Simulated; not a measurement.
**Run report: CoW4S8, geometry relaxation (part 1 of 3)**

System: CoW4S8 (slab, 13 atoms in the cell).
Method: DFT PBE+D3(BJ), scalar-relativistic, plane waves, PAW, spin-polarised.

It belongs to a series of runs on one base structure; here: Co at a bridge S-S site, atoms relaxed. Figures and captions count atoms from 1; the log counts them from 0 in places.

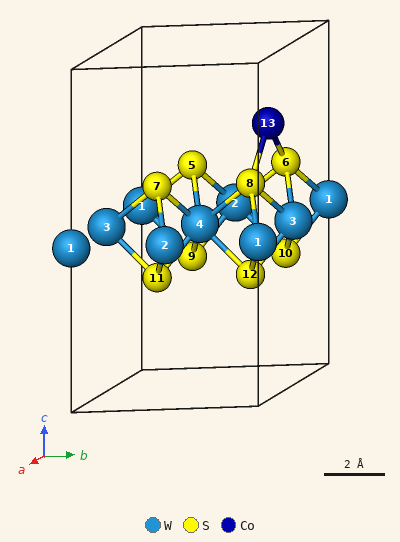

The input geometry (ball-and-stick view of the cell of the calculation, with the vacuum cut short, seen slightly off an axis; atoms are numbered from 1 in the order of the input). An atom can appear more than once, as a periodic image. Near neighbours in the periodic cell (some may lie outside the picture): W has 6 S at 2.41 Å; S has 3 W at 2.41 Å; S has 1 Co at 2.32 Å and 3 W at 2.41 Å; Co has 2 S at 2.32 Å.

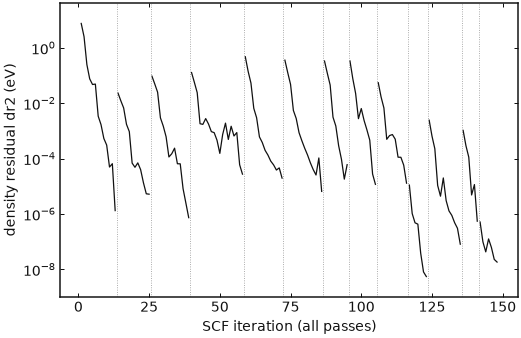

Convergence of the self-consistent field: density residual dr2 against the SCF iteration. The dotted lines part the SCF passes of the relaxation: geometry steps, rejected trials and re-solves on a re-selected basis. The 13 passes take 6 to 19 iterations each, 148 in all.

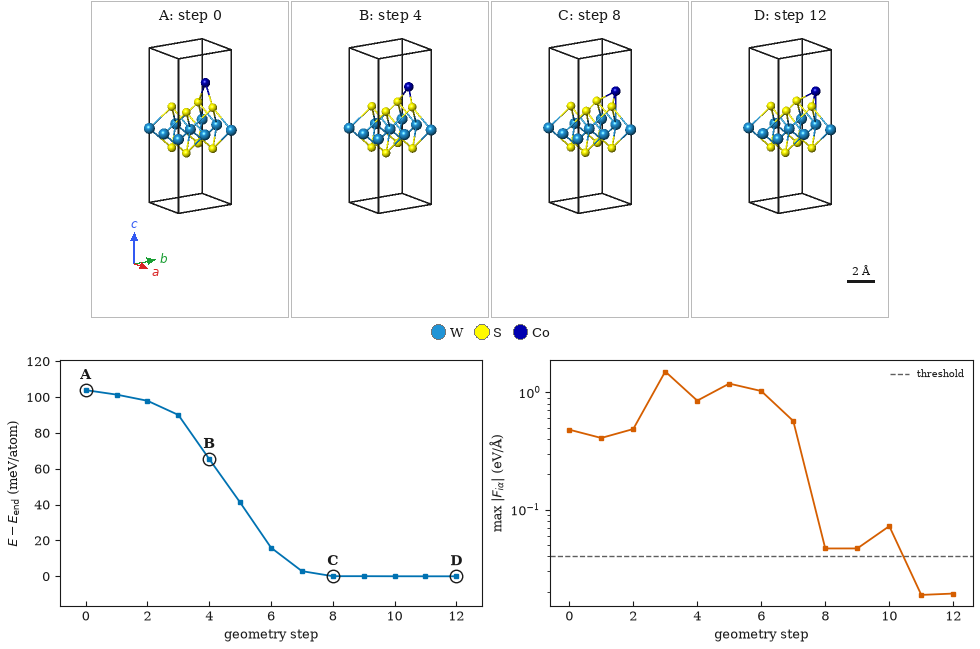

Frames of the relaxation (ball-and-stick view of the cell of the calculation, with the vacuum cut short, seen slightly off an axis) above the curves, on which the letters mark them (the first geometry is step 0 here and step 1 in the log).

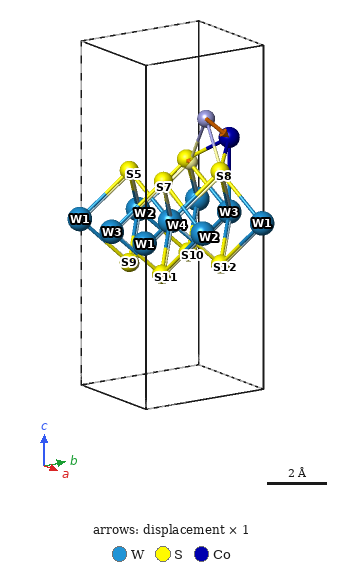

Start (faint) and end (solid) with the displacements as orange arrows, at true length (ball-and-stick view of the cell of the calculation, with the vacuum cut short, seen slightly off an axis). The atom that moves furthest is Co13 (1.09 Å). Largest moves by element: Co 1.09 Å, S 0.15 Å, W 0.09 Å. The cell stays as it was. Among the contacts that change: S7–Co13 3.221 → 2.100 Å, W3–Co13 3.401 → 2.563 Å, S6–Co13 2.321 → 2.099 Å, W3–S6 2.411 → 2.508 Å. New bonds form: S7–Co13 (3.22 → 2.10 Å). Among the angles that change: S6–Co13–S7 67.3° → 102.4°, W1–S8–Co13 157.7° → 127.0°, W3–S8–Co13 91.9° → 66.9°. After 12 geometry steps the energy has fallen by 104 meV per atom. Largest force component: 0.48 eV/Å at the start, 0.019 eV/Å at the end. (Atoms are counted from 1 in the order of the input.)

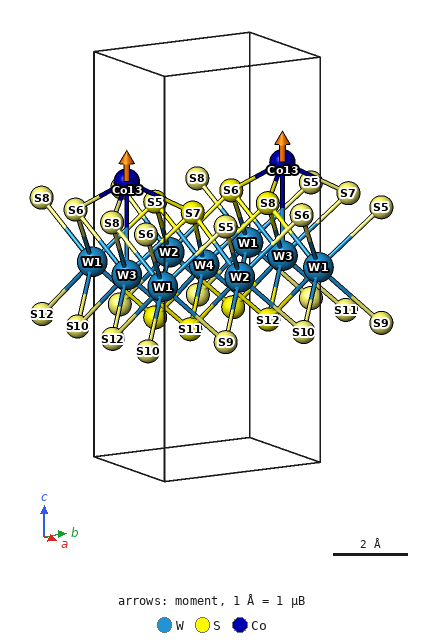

Magnetic moments of the sites as orange arrows (ball-and-stick view of the cell of the calculation, with the vacuum cut short, seen slightly off an axis; neighbours outside the cell are drawn fainter; atoms are numbered from 1 in the order of the input); small moments hardly show. The run is collinear, so the axis drawn is arbitrary. Site moments: Co13 (0.88 μB). They are counted near the atoms and needn't add up to the moment of the cell.

The input that produced these results follows, with the program's output.

## Input
```yaml
crystal:
  lattice:
    - [6.3189925364, 0.0, 0.0]
    - [-3.1594962682, 5.4724080628, 0.0]
    - [0.0, 0.0, 24.8519972507]
  atoms:
    - { symbol: W, position: [0.0, 0.0, 0.465797517] }
    - { symbol: W, position: [0.0, 0.5, 0.465797517] }
    - { symbol: W, position: [0.5, 0.0, 0.465797517] }
    - { symbol: W, position: [0.5, 0.5, 0.465797517] }
    - { symbol: S, position: [0.1666666667, 0.3333333333, 0.5292128885] }
    - { symbol: S, position: [0.1666666667, 0.8333333333, 0.5292128885] }
    - { symbol: S, position: [0.6666666667, 0.3333333333, 0.5292128885] }
    - { symbol: S, position: [0.6666666667, 0.8333333333, 0.5292128885] }
    - { symbol: S, position: [0.1666666667, 0.3333333333, 0.4023821466] }
    - { symbol: S, position: [0.1666666667, 0.8333333333, 0.4023821466] }
    - { symbol: S, position: [0.6666666667, 0.3333333333, 0.4023821466] }
    - { symbol: S, position: [0.6666666667, 0.8333333333, 0.4023821466] }
    - { symbol: Co, position: [0.4166666667, 0.8333333333, 0.5976178534], spin: 3.0 }
basis:
  ecutwfc: 420.0
  fft_grid_basis: typed
kpoints:
  mp_grid: { grid: [6, 6, 1] }
hamiltonian:
  xc: pbe
  dispersion: d3bj
  pseudopotentials: { kind: paw }
scf:
  occupations: { method: gaussian, width: 0.05 }
output:
  forces: true
  eigenvalues: true
  populations: true
efield:
  axis: 3
  dipole_correction: true
  ramp_width: 0.04
magnetization:
  spin_polarized: true
relax:
  adjacent_minimum: "off"
  f_tol: 0.04
  max_steps: 40
```

Launched with:
```bash
dft run input.yaml --threads 4 --pin off --max-ram 8847MiB --backend cpu --events-out ev --progress --plain --runs-dir out
```

## The program's output
```
Engine: dft, aarch64-unknown-linux-gnu
Pseudopotentials: kind: paw
Pseudopotential: W, paw, valence charge 14, recommended cutoff 420 eV (normal), W.paw
Pseudopotential: S, paw, valence charge 6, recommended cutoff 420 eV (normal), S.paw
Pseudopotential: Co, paw, valence charge 17, recommended cutoff 420 eV (normal), Co.paw
Functional definition: PBE
  parameter kappa = 0.804
  parameter beta = 0.06672455060314922
  exchange = pbe_x(kappa = kappa, mu = beta*pi^2/3)
  correlation = pbe_c(beta = beta)
Crystal: 13 atoms, lattice volume = 859.385 Å³
Basis set: ecut = 420 eV, 16787 PW (Γ), exchange–correlation on 90×90×360 points (8 copies of the dense FFT grid, shifted against one another)
Bands: 75, of which v1, the nominal top of the filled ones, is band 61 counted from 1 (60 counted from 0)
Symmetry: 2 space group operations
k-points: 13 of 36 (time reversal used)
Non-local potential: W, projectors of the file, l = 0: 3, l = 1: 2, l = 2: 2, l = 3: 1
Non-local potential: S, projectors of the file, l = 0: 2, l = 1: 2, l = 2: 2
Non-local potential: Co, projectors of the file, l = 0: 3, l = 1: 2, l = 2: 3, l = 3: 1
PAW form: soft (Blöchl's): semilocal exchange-correlation on the pseudo side does not see the compensation charge
PAW one-centre angular grid: W, 590 points (default); XC on 64 Gauss nodes
PAW one-centre angular grid: S, 110 points (default); XC on 64 Gauss nodes
PAW one-centre angular grid: Co, 590 points (default); XC on 64 Gauss nodes
Initial density: superposition of atomic densities (neutral atoms: chi_scale 0, normalization atom)
Starting moments: Σ|m| = 3 μB on 1 of 13 sites
Initial wavefunctions: pseudopotential atomic-orbital guess
Functional: x = pbe(κ = 0.804, μ = 0.2195149727645171), c = pbe(β = 0.06672455060314922)
SCF iter   1: F=—  HF=-53892.043693 eV  |F-HF|=—  |Δ(HF+E_count)|=         —  Δρ=1.74e-2 (↑1.19e-2 ↓1.74e-2)  dr2=7.65e0  dr2_m=4.21e-1  M=2.338 μB ∫|m|=2.808 μB  β_m=1.00  ethr=3.10e-3  p=-0.000 e·Å  D=-2.51e-8 V/Å  ΔV_dip=0.00 eV  dr2_dipole=3.79e-1  V_vac-E_F(+/−)=5.08/5.08 eV  ⟨swp⟩=10.3  Hψ=9465  notcnv=0
Mixer restart at iter 1: flushing history
efield: sawtooth ramp at fractional position 0.9800 (placed from the atoms, in the widest stretch of the axis that holds none; the zero of the levels goes with the place), width 0.0400; the density the first Hamiltonian is built on has a dipole p = -0.000 e·Å; the dipole correction subtracts the counter field D = -2.51e-8 V/Å, which shifts the + side's vacuum level by +0.00 eV against the − side's; the planar-averaged density in the ramp window peaks in size at 2.9e-7 e/Å³
preconditioner: auto → LDOS  [metal: Δε(μ)=0.002 eV  Ē_g=8.198 eV  σ=0.050 eV  W_gap=0.02  n_scr=92 (ndim 8)  ℏωp=11.4 eV  f_vac=0.689  D(μ)=14.89/eV (n_scr^D=80)]
spin=Collinear: LDOS preconditioning applied to the charge; magnetization (m = ρ↑ − ρ↓) channel mixes plain (no charge-response kernel on spin).
SCF iter   2: F=—  HF=-53891.349201 eV  |F-HF|=—  |Δ(HF+E_count)|=   6.94e-1  Δρ=8.45e-3 (↑7.52e-3 ↓8.45e-3)  dr2=2.54e0  dr2_m=2.06e-2  M=2.369 μB ∫|m|=2.783 μB  β_m=0.44  ethr=3.10e-3  p=-0.018 e·Å  D=-3.87e-3 V/Å  ΔV_dip=0.10 eV  dr2_dipole=2.03e-1  V_vac-E_F(+/−)=4.77/4.67 eV  ⟨swp⟩=2.2  Hψ=3155  notcnv=0  defer=171
density mixer auto → msr1: a metal under ldos (density of states about μ 0.90 of a free-electron gas's, 92 screened modes)
SCF iter   3: F=—  HF=-53891.552330 eV  |F-HF|=—  |Δ(HF+E_count)|=   2.03e-1  Δρ=4.10e-3 (↑4.10e-3 ↓3.76e-3)  dr2=2.50e-1  dr2_m=4.67e-2  M=2.376 μB ∫|m|=2.660 μB  β_m=0.72  ethr=2.10e-3  p=0.012 e·Å  D=2.55e-3 V/Å  ΔV_dip=-0.06 eV  dr2_dipole=2.60e-2  V_vac-E_F(+/−)=4.30/4.36 eV  ⟨swp⟩=2.8  Hψ=3030  notcnv=0  defer=171
SCF iter   4: F=—  HF=-53891.991513 eV  |F-HF|=—  |Δ(HF+E_count)|=         —  Δρ=3.56e-3 (↑2.54e-3 ↓3.56e-3)  dr2=7.61e-2  dr2_m=6.41e-2  M=2.313 μB ∫|m|=2.474 μB  β_m=0.72  ethr=2.07e-4  p=0.069 e·Å  D=1.45e-2 V/Å  ΔV_dip=-0.36 eV  dr2_dipole=4.51e-3  V_vac-E_F(+/−)=3.92/4.28 eV  ⟨swp⟩=3.2  Hψ=4162  notcnv=0  defer=188
SCF iter   5: F=—  HF=-53892.008543 eV  |F-HF|=—  |Δ(HF+E_count)|=   1.70e-2  Δρ=1.83e-3 (↑6.95e-4 ↓1.83e-3)  dr2=4.77e-2  dr2_m=9.24e-3  M=2.350 μB ∫|m|=2.485 μB  β_m=0.83  ethr=6.29e-5  p=0.111 e·Å  D=2.34e-2 V/Å  ΔV_dip=-0.58 eV  dr2_dipole=2.28e-3  V_vac-E_F(+/−)=3.76/4.35 eV  ⟨swp⟩=2.0  Hψ=3077  notcnv=0  defer=188
SCF iter   6: F=—  HF=-53892.016787 eV  |F-HF|=—  |Δ(HF+E_count)|=   8.24e-3  Δρ=9.10e-4 (↑9.10e-4 ↓8.14e-4)  dr2=4.94e-2  dr2_m=2.25e-3  M=2.380 μB ∫|m|=2.508 μB  β_m=0.73  ethr=3.94e-5  p=0.102 e·Å  D=2.15e-2 V/Å  ΔV_dip=-0.54 eV  dr2_dipole=1.58e-3  V_vac-E_F(+/−)=3.70/4.24 eV  ⟨swp⟩=2.0  Hψ=3334  notcnv=0  defer=188
SCF iter   7: F=—  HF=-53892.011038 eV  |F-HF|=—  |Δ(HF+E_count)|=   5.75e-3  Δρ=2.73e-4 (↑1.92e-4 ↓2.73e-4)  dr2=3.42e-3  dr2_m=1.98e-4  M=2.408 μB ∫|m|=2.529 μB  β_m=0.79  ethr=3.94e-5  p=0.122 e·Å  D=2.57e-2 V/Å  ΔV_dip=-0.64 eV  dr2_dipole=3.09e-4  V_vac-E_F(+/−)=3.66/4.30 eV  ⟨swp⟩=2.0  Hψ=2915  notcnv=0  defer=191
SCF iter   8: F=—  HF=-53892.011670 eV  |F-HF|=—  |Δ(HF+E_count)|=   6.33e-4  Δρ=2.16e-4 (↑2.16e-4 ↓1.41e-4)  dr2=1.69e-3  dr2_m=7.02e-5  M=2.441 μB ∫|m|=2.560 μB  β_m=0.76  ethr=2.82e-6  p=0.126 e·Å  D=2.66e-2 V/Å  ΔV_dip=-0.66 eV  dr2_dipole=1.76e-4  V_vac-E_F(+/−)=3.62/4.28 eV  ⟨swp⟩=2.0  Hψ=3463  notcnv=0  defer=191
SCF iter   9: F=—  HF=-53892.011781 eV  |F-HF|=—  |Δ(HF+E_count)|=   1.11e-4  Δρ=9.16e-5 (↑7.91e-5 ↓9.16e-5)  dr2=5.35e-4  dr2_m=3.42e-5  M=2.466 μB ∫|m|=2.585 μB  β_m=0.80  ethr=1.40e-6  p=0.126 e·Å  D=2.66e-2 V/Å  ΔV_dip=-0.66 eV  dr2_dipole=1.24e-4  V_vac-E_F(+/−)=3.62/4.28 eV  ⟨swp⟩=2.0  Hψ=2784  notcnv=0  defer=191
SCF iter  10: F=—  HF=-53892.011851 eV  |F-HF|=—  |Δ(HF+E_count)|=   6.97e-5  Δρ=1.17e-4 (↑6.06e-5 ↓1.17e-4)  dr2=3.09e-4  dr2_m=1.03e-5  M=2.483 μB ∫|m|=2.604 μB  β_m=0.73  ethr=4.42e-7  p=0.123 e·Å  D=2.60e-2 V/Å  ΔV_dip=-0.65 eV  dr2_dipole=3.20e-5  V_vac-E_F(+/−)=3.62/4.27 eV  ⟨swp⟩=2.5  Hψ=3574  notcnv=0  defer=192
SCF iter  11: F=—  HF=-53892.011846 eV  |F-HF|=—  |Δ(HF+E_count)|=   4.37e-6  Δρ=5.03e-5 (↑5.03e-5 ↓3.50e-5)  dr2=4.98e-5  dr2_m=6.76e-6  M=2.493 μB ∫|m|=2.614 μB  β_m=0.71  ethr=2.56e-7  p=0.122 e·Å  D=2.57e-2 V/Å  ΔV_dip=-0.64 eV  dr2_dipole=1.29e-5  V_vac-E_F(+/−)=3.63/4.27 eV  ⟨swp⟩=2.7  Hψ=3354  notcnv=0  defer=192
SCF iter  12: F=—  HF=-53892.011852 eV  |F-HF|=—  |Δ(HF+E_count)|=   5.13e-6  Δρ=6.63e-5 (↑3.14e-5 ↓6.63e-5)  dr2=6.57e-5  dr2_m=3.80e-6  M=2.492 μB ∫|m|=2.613 μB  β_m=0.61  ethr=4.12e-8  p=0.121 e·Å  D=2.54e-2 V/Å  ΔV_dip=-0.63 eV  dr2_dipole=2.68e-6  V_vac-E_F(+/−)=3.63/4.27 eV  ⟨swp⟩=3.0  Hψ=3619  notcnv=0  defer=192
SCF iter  13: F=-53892.011850 eV  HF=-53892.011846 eV  |F-HF|=3.65e-6  |Δ(HF+E_count)|=   5.48e-6  Δρ=1.48e-5 (↑1.07e-5 ↓1.48e-5)  dr2=1.33e-6  dr2_m=7.29e-7  M=2.492 μB ∫|m|=2.613 μB  ethr=3.31e-8  p=0.120 e·Å  D=2.52e-2 V/Å  ΔV_dip=-0.63 eV  dr2_dipole=2.38e-9  V_vac-E_F(+/−)=3.64/4.26 eV  ⟨swp⟩=14.8  Hψ=10618  notcnv=0
SCF 1 converged in 13 iterations: F = -53892.011850 eV  dr2 = 1.33e-6
  greatest PAW one-centre occupation: 1.004 electrons in one spin orbital (limit 2), on the Co atom at site 12 (counted from 0), in its partial waves of l = 1
relax step   1: F+E_penalty+E_count = -53892.01184971 eV  Δ(F+E_penalty+E_count) = +0.000e0 eV  max|allowed force component| = 4.804e-1 eV/Å  Δτ_max = 0.0000 Å  (13 SCF iters, dr2 threshold 4.00e-5 eV, accepted)
Initial density: handed on by an earlier stage of this run
Starting moments: Σ|m| = 3 μB on 1 of 13 sites; this step starts from the density that it was given
Initial wavefunctions: those handed on with the density
iter 1 solved again at ethr=1.89e-5 eV; its pass at ethr=3.10e-3 eV (dr2=2.29e-2 eV) is discarded
```

Cost: a run of the PBE+D3(BJ) relaxation behind this (13 atoms in its input) needed 8.1 min of wall time on 4 threads of Intel Xeon 6975P-C (Granite Rapids), with a peak memory of 2.6 GiB. The host was shared, and the program was a development build.
